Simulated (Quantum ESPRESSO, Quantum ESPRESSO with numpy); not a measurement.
# Carriers in BN (2H polytype, cell built by hand), part 5 of 5

Aim: where do the bands of BN (2H polytype, cell built by hand) have their extrema, how heavy are electrons and holes, and what Seebeck coefficient follows?

Quantum ESPRESSO 7.5; DFT PBEsol, scalar-relativistic, plane waves, GBRV ultrasoft pseudopotentials.

So far, gap on the ground-state mesh (eV): step 2 (a first look on a coarse mesh) 5.02; step 3 (relaxing the structure) 4.95. The relaxed cell has a = 2.542, c = 4.205 Å (conventional setting).

### 7. Curvature at the band edges

The curvature is taken from levels at small steps around each extremum, in 13 directions and at two step lengths.

bands.in reads:

```
&CONTROL
  verbosity = 'high'
  calculation = 'bands'
  prefix      = 'x'
  outdir      = './tmp'
  pseudo_dir  = './pseudo'
/
&SYSTEM
  nbnd = 18
  ibrav       = 0
  nat         = 4
  ntyp        = 2
  ecutwfc     = 45.0
  ecutrho     = 270.0
  occupations = 'fixed'
/
&ELECTRONS
  diago_full_acc = .true.
  diago_thr_init = 1.0d-9
  conv_thr         = 1.0d-12
  mixing_beta      = 0.7
  electron_maxstep = 100
/
ATOMIC_SPECIES
 B      10.8100  B.upf
 N      14.0070  N.upf
CELL_PARAMETERS angstrom
     2.542223034    0.000000000    0.000000000
    -1.271111517    2.201629729    0.000000000
     0.000000000    0.000000000    4.205234747
ATOMIC_POSITIONS crystal
 B      0.333333333   0.666666667   0.000268595
 B      0.666666667   0.333333333   0.500268595
 N      0.333333333   0.666666667   0.374731405
 N      0.666666667   0.333333333   0.874731405
K_POINTS crystal
 106
   0.333333333  0.333333333  0.000000000 1
   0.349517628  0.325241186  0.000000000 1
   0.333333333  0.347349344  0.000000000 1
   0.333333333  0.333333333  0.026771356 1
   0.344777358  0.337522137  0.000000000 1
   0.344777358  0.317700505  0.000000000 1
   0.344777358  0.327611321  0.018930207 1
   0.344777358  0.327611321 -0.018930207 1
      [... 98 more points cut here ...]
```

Command:

```bash
$ OMP_NUM_THREADS=1 mpirun -n 4 pw.x -nk 4 -in bands.in > bands.out
```

What it wrote:

```text
[banner, memory and clock lines left out]
Program PWSCF v.7.5

     Atomic positions and unit cell read from directory:
     ./tmp/x.save/

     Message from routine setup:
     using ibrav=0 with symmetry is DISCOURAGED, use correct ibrav instead

     G-vector sticks info

     bravais-lattice index     =            0
     lattice parameter (alat)  =       4.8041  a.u.
     unit-cell volume          =     158.8345 (a.u.)^3
     number of atoms/cell      =            4
     number of atomic types    =            2
     number of electrons       =        16.00
     number of Kohn-Sham states=           18
     kinetic-energy cutoff     =      45.0000  Ry
     charge density cutoff     =     270.0000  Ry
     Exchange-correlation= SLA  PW   PSX  PSC
                           (   1   4  10   8   0   0   0)

     celldm(1)=   4.804105  celldm(2)=   0.000000  celldm(3)=   0.000000
     celldm(4)=   0.000000  celldm(5)=   0.000000  celldm(6)=   0.000000

     crystal axes: (cart. coord. in units of alat)
               a(1) = (   1.000000   0.000000   0.000000 )
               a(2) = (  -0.500000   0.866025   0.000000 )
               a(3) = (   0.000000   0.000000   1.654156 )

     reciprocal axes: (cart. coord. in units 2 pi/alat)
               b(1) = (  1.000000  0.577350 -0.000000 )
               b(2) = (  0.000000  1.154701  0.000000 )
               b(3) = (  0.000000 -0.000000  0.604538 )

     PseudoPot. # 1 for B  read from file:
     ./pseudo/B.upf
     Pseudo is Ultrasoft + core correction, Zval =  3.0
     Using radial grid of  781 points,  4 beta functions with:
                l(1) =   0
                l(2) =   0
                l(3) =   1
                l(4) =   1
     Q(r) pseudized with  8 coefficients,  rinner =    1.100   1.100   1.100

     PseudoPot. # 2 for N  read from file:
     ./pseudo/N.upf
     Pseudo is Ultrasoft + core correction, Zval =  5.0
     Using radial grid of  729 points,  4 beta functions with:
                l(1) =   0
                l(2) =   0
                l(3) =   1
                l(4) =   1
     Q(r) pseudized with  8 coefficients,  rinner =    0.900   0.900   0.900

     atomic species   valence    mass     pseudopotential
     B                 3.00    10.81000     B ( 1.00)
     N                 5.00    14.00700     N ( 1.00)

     12 Sym. Ops. (no inversion) found ( 6 have fractional translation)

   Cartesian axes

     site n.     atom                  positions (alat units)
         1        B      tau(   1) = (  -0.0000000   0.5773503   0.0004443  )
         2        B      tau(   2) = (   0.5000000   0.2886751   0.8275225  )
         3        N      tau(   3) = (  -0.0000000   0.5773503   0.6198644  )
         4        N      tau(   4) = (   0.5000000   0.2886751   1.4469426  )

   Crystallographic axes

     site n.     atom                  positions (cryst. coord.)
         1        B      tau(   1) = (  0.3333333  0.6666667  0.0002686  )
         2        B      tau(   2) = (  0.6666667  0.3333333  0.5002686  )
         3        N      tau(   3) = (  0.3333333  0.6666667  0.3747314  )
         4        N      tau(   4) = (  0.6666667  0.3333333  0.8747314  )

     number of k points=   106
                       cart. coord. in units 2pi/alat
        k(    1) = (   0.3333333   0.5773503   0.0000000), wk =   0.0188679
        k(    2) = (   0.3495176   0.5773503   0.0000000), wk =   0.0188679
        k(    3) = (   0.3333333   0.5935346   0.0000000), wk =   0.0188679
        k(    4) = (   0.3333333   0.5773503   0.0161843), wk =   0.0188679
        k(    5) = (   0.3447774   0.5887943   0.0000000), wk =   0.0188679
        k(    6) = (   0.3447774   0.5659062   0.0000000), wk =   0.0188679
        [...]

                       cryst. coord.
        k(    1) = (   0.3333333   0.3333333   0.0000000), wk =   0.0188679
        k(    2) = (   0.3495176   0.3252412   0.0000000), wk =   0.0188679
        k(    3) = (   0.3333333   0.3473493   0.0000000), wk =   0.0188679
        k(    4) = (   0.3333333   0.3333333   0.0267714), wk =   0.0188679
        k(    5) = (   0.3447774   0.3375221   0.0000000), wk =   0.0188679
        k(    6) = (   0.3447774   0.3177005   0.0000000), wk =   0.0188679
        [...]

     Dense  grid:    11897 G-vectors     FFT dimensions: (  25,  25,  48)

     Smooth grid:     6459 G-vectors     FFT dimensions: (  24,  24,  36)

     Dynamical RAM for                 wfc:       0.22 MB

     Dynamical RAM for     wfc (w. buffer):       0.22 MB

     Dynamical RAM for           str. fact:       0.36 MB

     Dynamical RAM for           local pot:       0.00 MB

     Dynamical RAM for          nlocal pot:       0.40 MB

     Dynamical RAM for                qrad:       0.75 MB

     Dynamical RAM for          rho,v,vnew:       1.23 MB

     Dynamical RAM for           G-vectors:       0.73 MB

     Dynamical RAM for          h,s,v(r/c):       0.06 MB

     Dynamical RAM for          <psi|beta>:       0.01 MB

     Dynamical RAM for                 psi:       0.44 MB

     Dynamical RAM for                hpsi:       0.44 MB

     Dynamical RAM for                spsi:       0.44 MB

     Dynamical RAM for      wfcinit/wfcrot:       0.45 MB

     Dynamical RAM for           addusdens:       2.18 MB

     The potential is recalculated from file :
     ./tmp/x.save/charge-density

     Starting wfcs are   16 randomized atomic wfcs +    2 random wfcs

     Band Structure Calculation
     Davidson diagonalization with overlap

     Computing kpt #:     1  of    27 on this pool

     Computing kpt #:     2  of    27 on this pool

     Computing kpt #:     3  of    27 on this pool

     Computing kpt #:     4  of    27 on this pool

     Computing kpt #:     5  of    27 on this pool

     Computing kpt #:     6  of    27 on this pool

     Computing kpt #:     7  of    27 on this pool

     Computing kpt #:     8  of    27 on this pool

     Computing kpt #:     9  of    27 on this pool

     Computing kpt #:    10  of    27 on this pool

     Computing kpt #:    11  of    27 on this pool

     Computing kpt #:    12  of    27 on this pool

     Computing kpt #:    13  of    27 on this pool

     Computing kpt #:    14  of    27 on this pool

     Computing kpt #:    15  of    27 on this pool

     Computing kpt #:    16  of    27 on this pool

[...]
Computing kpt #:    20  of    27 on this pool

     Computing kpt #:    21  of    27 on this pool

     Computing kpt #:    22  of    27 on this pool

     Computing kpt #:    23  of    27 on this pool

     Computing kpt #:    24  of    27 on this pool

     Computing kpt #:    25  of    27 on this pool

     Computing kpt #:    26  of    27 on this pool

     Computing kpt #:    27  of    27 on this pool

     ethr =  1.00E-09,  avg # of iterations = 29.0

     End of band structure calculation

          k = 0.3333 0.5774 0.0000 (   801 PWs)   bands (ev):

    -3.7309  -3.7309   1.9597   4.1052   4.1052   5.8251   5.8627   5.8627
    16.3005  24.8554  24.8554  25.0740  25.7663  25.7663  26.5200  26.5200
    31.7750  31.9679

          k = 0.3495 0.5774 0.0000 (   809 PWs)   bands (ev):

    -3.8334  -3.6384   1.9686   4.0099   4.1980   5.6996   5.8638   6.0059
    16.3126  24.7061  24.9620  24.9844  25.6277  25.9994  26.3817  26.6545
    31.6282  31.7844

          k = 0.3333 0.5935 0.0000 (   809 PWs)   bands (ev):

    -3.8293  -3.6423   1.9680   4.0202   4.1869   5.7111   5.8503   6.0090
    16.3127  24.7130  24.8952  25.0240  25.6877  25.9606  26.3684  26.6669
    31.5902  31.8400

          k = 0.3333 0.5774 0.0162 (   807 PWs)   bands (ev):

    -3.7299  -3.7299   1.9643   4.0805   4.0805   5.8136   5.8919   5.8919
    16.3208  24.7810  24.7810  25.0670  25.7682  25.7682  26.5744  26.5744
    31.7649  31.9462

     [... levels at further points cut ...]
          k = 0.0070-0.0070-0.0070 (   785 PWs)   bands (ev):

    -9.1187  -4.9001   0.3017   9.1974   9.2021  11.0619  11.3437  11.3484
    19.6775  19.6860  19.9309  20.8982  22.1361  23.2414  23.2461  27.4824
    32.5147  32.7495

     XML data file, pseudopotentials, collected wavefunctions
```

Wall time 4.8 s (4 MPI ranks of Arm Neoverse V1, shared host); peak memory 0.08 GiB.

This step gave:

```yaml
gap: 4.949 eV
least_direct_gap_at_the_extrema: 8.331 eV
```

Principal masses from central differences at 0.008 and 0.03 1/Å; none where several bands meet, where no mass tensor could be fitted or where the gap at the point is too small for a parabola; 0.04 and 0.08 1/Å away from Γ, extrapolated to zero step, since the plane-wave count jumps with k. Band extrema:

```csv
band,point,k1,k2,k3,valleys in the zone,degeneracy,E - E_VBM (eV),direct gap there (eV),m1 (m_e),m2 (m_e),m3 (m_e),DOS mass of one valley (m_e),conductivity mass (m_e),non-parabolicity (1/eV)
conduction,K,0.3333,0.3333,0,2,1,4.949,10.44,0.3,0.499,0.499,0.421,0.409,-
valence,Γ,0,0,0,1,2,0,8.331,-,-,-,-,-,-
```

Cartesian directions of the cell. Directional masses, by row:

```csv
band,point,branch from the edge,offset from the edge (eV),m along 100 (m_e),m along 010 (m_e),m along 001 (m_e),m along 110 (m_e),m along 101 (m_e),m along 011 (m_e),m along 111 (m_e)
conduction,K,1,0,0.499,0.499,0.3,0.499,0.374,0.375,0.408
valence,Γ,1,0,1.34,1.34,1.27,1.34,1.3,1.3,1.31
valence,Γ,2,0,0.356,0.356,1.27,0.356,0.555,0.555,0.468
```

The band alignment (eV, zero at the valence-band maximum):

```csv
,energy (eV)
conduction K,4.95
valence Γ,0.00
valence Γ,0.00
```

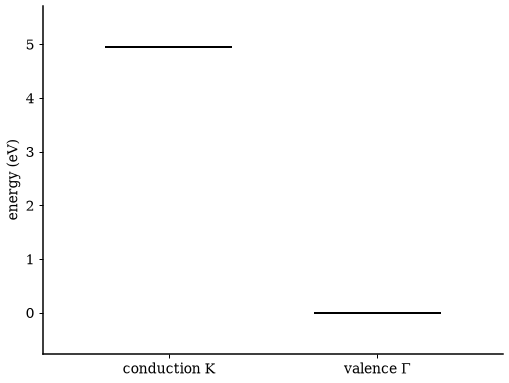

Band alignment.

The refined gap is 4.949 eV, within a few meV of the value on the ground-state mesh.

### 8. Boltzmann transport at constant relaxation time

Boltzmann transport with one relaxation time: doping only moves the chemical potential, and τ drops out of the Seebeck and Hall coefficients.

This step: DFT PBEsol, scalar-relativistic, plane waves, GBRV ultrasoft pseudopotentials (Quantum ESPRESSO with numpy post-processing).

Numbers from this step:

```
hole density-of-states mass at 300 K     : 1.54 m_e, all valleys
electron density-of-states mass at 300 K : 0.677 m_e, all valleys; rough where light
gap used                                 : 4.949 eV
```

Rigid bands, constant relaxation time; rows that the mesh does not resolve are left out; y agrees with x. Transport, by row, the first 40 of 46 rows:

```csv
T (K),"doping (cm^-3, + holes)",mu - E_VBM (eV),S x (uV/K),S z (uV/K),sigma/tau x (1/(Ω m s)),sigma/tau z (1/(Ω m s)),kappa_e/tau x (W/(m K s)),kappa_e/tau z (W/(m K s)),S² sigma/tau x (W/(m K² s)),S² sigma/tau z (W/(m K² s)),"R_H, B along z (cm³/C)",Lorenz number (1e-8 V²/K²),conductivity mass (m_e),minority/majority carriers,mean S with tau ~ 1/DOS (uV/K)
300,-1.00e21,5.472,-20,-18,5.15e19,8.45e19,3.74e14,6.40e14,2.07e10,2.74e10,-0.00624,2.47,0.451,5.60e-94,-10.7
300,-3.00e20,5.187,-45,-45.4,1.65e19,2.74e19,1.16e14,1.88e14,3.34e10,5.65e10,-0.0207,2.32,0.42,1.20e-88,-28.1
300,-1.00e19,4.947,-250.2,-248.5,5.53e17,9.41e17,3.18e12,5.35e12,3.46e10,5.81e10,-0.623,1.91,0.413,3.70e-83,-205
300,-3.00e18,4.912,-350.2,-348.6,1.66e17,2.83e17,9.37e11,1.57e12,2.03e10,3.43e10,-2.08,1.87,0.413,4.90e-82,-302.1
300,-1.00e18,4.882,-443.7,-442.2,5.53e16,9.42e16,3.11e11,5.21e11,1.09e10,1.84e10,-6.23,1.86,0.413,4.70e-81,-394.8
300,-1.00e17,4.822,-641.6,-640.2,5.53e15,9.42e15,3.10e10,5.20e10,2.28e9,3.86e9,-62.3,1.85,0.413,4.80e-79,-592.3
300,1.00e17,0.1596,745.3,745.2,3.29e15,2.14e15,1.78e10,1.20e10,1.83e9,1.19e9,101,1.81,0.968,4.80e-79,704.7
300,1.00e18,0.0999,547,546.9,3.30e16,2.14e16,1.78e11,1.20e11,9.86e9,6.41e9,10.1,1.82,0.968,4.70e-81,506.5
300,3.00e18,0.0711,452.5,452.5,9.89e16,6.43e16,5.35e11,3.60e11,2.03e10,1.32e10,3.36,1.82,0.967,5.20e-82,412.2
300,1.00e19,0.0386,349.5,349.7,3.30e17,2.15e17,1.80e12,1.21e12,4.04e10,2.63e10,1,1.83,0.965,4.40e-83,309.8
300,3.00e19,0.0062,257.2,257.7,9.96e17,6.46e17,5.53e12,3.73e12,6.59e10,4.29e10,0.329,1.87,0.961,4.20e-84,219
300,1.00e20,-0.0385,161.8,164,3.35e18,2.17e18,1.97e13,1.33e13,8.76e10,5.83e10,0.0949,1.98,0.954,2.20e-85,127.8
300,3.00e20,-0.1035,91,95.7,9.97e18,6.60e18,6.47e13,4.40e13,8.25e10,6.05e10,0.0292,2.18,0.956,6.00e-87,63.9
300,1.00e21,-0.2382,45.5,51.7,3.14e19,2.27e19,2.27e14,1.69e14,6.50e10,6.07e10,0.00766,2.43,0.989,9.90e-90,23.2
600,-1.00e21,5.468,-39.9,-41.2,5.13e19,8.56e19,7.27e14,1.22e15,8.17e10,1.45e11,-0.00624,2.37,0.449,1.60e-47,-23
600,-3.00e20,5.179,-85.6,-85.3,1.64e19,2.70e19,2.14e14,3.56e14,1.20e11,1.97e11,-0.0207,2.19,0.424,1.40e-44,-56.9
600,-1.00e20,5.042,-152.9,-151.7,5.52e18,9.19e18,6.64e13,1.11e14,1.29e11,2.11e11,-0.0621,2.01,0.418,5.90e-43,-116.7
600,-3.00e19,4.949,-245,-243.3,1.66e18,2.78e18,1.89e13,3.16e13,9.96e10,1.64e11,-0.207,1.9,0.416,1.20e-41,-201.7
600,-1.00e19,4.883,-336,-334.2,5.53e17,9.28e17,6.18e12,1.03e13,6.25e10,1.04e11,-0.621,1.86,0.415,1.30e-40,-290
600,-3.00e18,4.817,-438.5,-436.6,1.66e17,2.79e17,1.84e12,3.08e12,3.19e10,5.32e10,-2.07,1.84,0.415,1.50e-39,-391.5
600,-1.00e18,4.76,-532.8,-530.9,5.53e16,9.30e16,6.12e11,1.02e12,1.57e10,2.62e10,-6.21,1.84,0.415,1.40e-38,-485.4
600,-1.00e17,4.64,-731,-729.2,5.53e15,9.30e15,6.12e10,1.02e11,2.96e9,4.94e9,-62.1,1.84,0.415,1.40e-36,-683.5
600,1.00e17,0.3717,831.7,839,3.29e15,2.20e15,3.67e10,2.69e10,2.28e9,1.55e9,90.6,1.9,0.963,1.40e-36,786.9
600,1.00e18,0.2525,633.3,640.6,3.29e16,2.20e16,3.67e11,2.69e11,1.32e10,9.02e9,9.06,1.9,0.963,1.40e-38,588.5
600,3.00e18,0.1955,538.8,546.1,9.88e16,6.60e16,1.10e12,8.09e11,2.87e10,1.97e10,3.02,1.9,0.963,1.50e-39,494
600,1.00e19,0.1322,435.4,442.8,3.29e17,2.20e17,3.68e12,2.70e12,6.24e10,4.31e10,0.903,1.91,0.962,1.40e-40,390.8
600,3.00e19,0.0726,341.8,349.4,9.87e17,6.61e17,1.11e13,8.18e12,1.15e11,8.07e10,0.299,1.93,0.962,1.40e-41,297.6
600,1.00e20,6.00e-4,241.9,250.3,3.28e18,2.21e18,3.81e13,2.81e13,1.92e11,1.39e11,0.088,1.98,0.963,1.10e-42,199
600,3.00e20,-0.083,158.5,168.3,9.76e18,6.71e18,1.20e14,8.99e13,2.45e11,1.90e11,0.028,2.1,0.967,7.10e-44,118.1
600,1.00e21,-0.2271,90.1,102.2,3.13e19,2.34e19,4.30e14,3.38e14,2.54e11,2.44e11,0.00759,2.32,0.983,1.30e-45,54.8
900,-1.00e21,5.461,-59.5,-61.2,5.10e19,8.53e19,1.05e15,1.77e15,1.80e11,3.19e11,-0.00624,2.29,0.451,6.40e-32,-35
900,-3.00e20,5.164,-119.7,-120,1.62e19,2.68e19,3.01e14,5.04e14,2.32e11,3.86e11,-0.0207,2.07,0.428,9.90e-30,-84
900,-1.00e20,5.01,-197.4,-196.7,5.48e18,9.09e18,9.48e13,1.59e14,2.13e11,3.51e11,-0.0622,1.93,0.422,2.20e-28,-155.9
900,-3.00e19,4.891,-294.4,-293.3,1.65e18,2.74e18,2.76e13,4.62e13,1.43e11,2.36e11,-0.207,1.86,0.42,3.30e-27,-249.2
900,-1.00e19,4.799,-387.1,-385.9,5.50e17,9.16e17,9.09e12,1.52e13,8.24e10,1.36e11,-0.621,1.84,0.419,3.30e-26,-340.5
900,-3.00e18,4.703,-490.1,-488.9,1.65e17,2.75e17,2.72e12,4.55e12,3.96e10,6.58e10,-2.07,1.83,0.419,3.80e-25,-443
900,-1.00e18,4.617,-584.6,-583.3,5.50e16,9.17e16,9.04e11,1.52e12,1.88e10,3.12e10,-6.21,1.83,0.419,3.40e-24,-537.3
900,-1.00e17,4.438,-782.9,-781.7,5.50e15,9.17e15,9.04e10,1.52e11,3.37e9,5.60e9,-62.1,1.83,0.419,3.50e-22,-735.6
900,1.00e17,0.6054,887.6,901.3,3.23e15,2.27e15,5.63e10,4.49e10,2.55e9,1.84e9,84.6,2,0.968,3.50e-22,837.3
900,1.00e18,0.4267,689.2,702.9,3.23e16,2.27e16,5.63e11,4.49e11,1.54e10,1.12e10,8.46,2.01,0.968,3.40e-24,638.9
```

Mean of the diagonal. Seebeck coefficient against p-type doping:

```csv
p-type doping (cm^-3),300 K (μV/K),600 K (μV/K),900 K (μV/K)
1.0e17,745,834,892
1.0e18,547,636,694
3.0e18,452,541,599
1.0e19,350,438,496
3.0e19,257,344,402
1.0e20,162,245,301
3.0e20,92.6,162,214
1.0e21,47.6,94.1,134
```

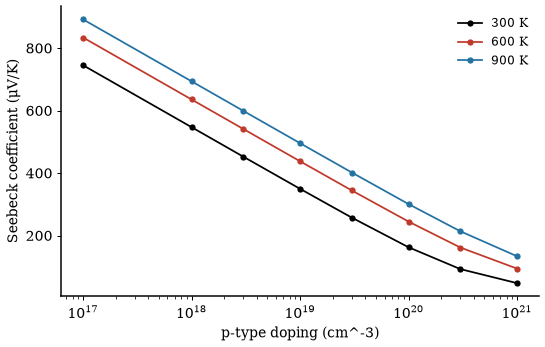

Seebeck coefficient against p-type doping.

The density of states by energy, zero at the valence-band maximum; read off at these points:

```csv
energy (eV),density of states (states/eV/cell)
-1,0.486
0,0.0205
1,0
2,0
3,0
4,0
5,0.0205
6,0.119
```

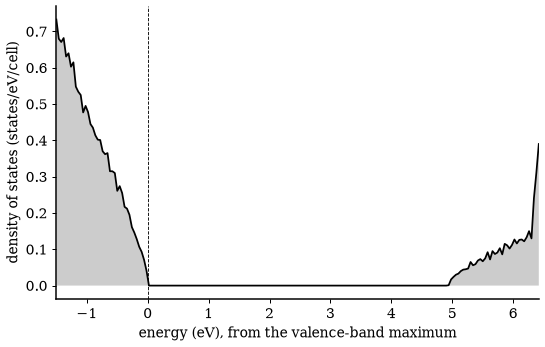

Density of states, plotted against energy.

Settings: bands on 18×18×8 points, 1203 star functions (5 a point), sums on 105×105×55; no shift of the gap.

The thermal density-of-states mass of electrons, 0.68 mₑ, agrees with 0.67 mₑ from the curvature and the valley count.

### 9. What came out

```
gap                                                      : 4.949 eV, indirect
valence-band maximum                                     : Γ
conduction-band minimum                                  : K
electron masses (mₑ)                                     : 0.3, 0.499, 0.499
electron valleys                                         : 2
hole masses along [100], from the top branch down (mₑ)   : 1.34, 0.356
hole masses along [001], from the top branch down (mₑ)   : 1.27, 1.27
Seebeck coefficient at 300 K, n-type 1e19 cm⁻³ (x, y, z) : -250, -250, -248 µV/K
Seebeck coefficient at 300 K, p-type 1e19 cm⁻³ (x, y, z) : 350, 350, 350 µV/K
```

BN (2H polytype, cell built by hand) has an indirect gap of 4.95 eV at this level, from Γ to K, with conductivity masses of 0.41 mₑ (from the curvature) for electrons and 0.97 mₑ (thermal average) for holes. The conduction valley is anisotropic: its heaviest mass is 1.7 times its lightest. The valence top is 2-fold degenerate, so holes have several branches whose masses depend on direction. Between 1e17 and 1e18 cm⁻³ the Seebeck coefficient of holes falls by 198 µV/K, the (k/e) ln 10 = 198 µV/K a decade of a non-degenerate gas. The Lorenz number goes from 1.81 there (1.86 for one parabolic band at constant τ) to 2.43 at 1e21 cm⁻³, near the degenerate limit of 2.44, in 1e-8 V²/K². Semilocal functionals usually give gaps that are too small, and light masses that are too light along with them. The cell was built by hand with ideal stacking and relaxed free-standing, without a substrate.

[Launcher and loader lines and one remark on files are left out of these logs.]

[Logs are printed without paths, hosts, clocks, repeated set-up lines and the standing remarks that a program may print on its own settings, such as how far it seeks lower states.]

[Hosts, paths, dates, database ids (printed as entryN), source tags and the programs' standing remarks are cut or masked in the printed files.]
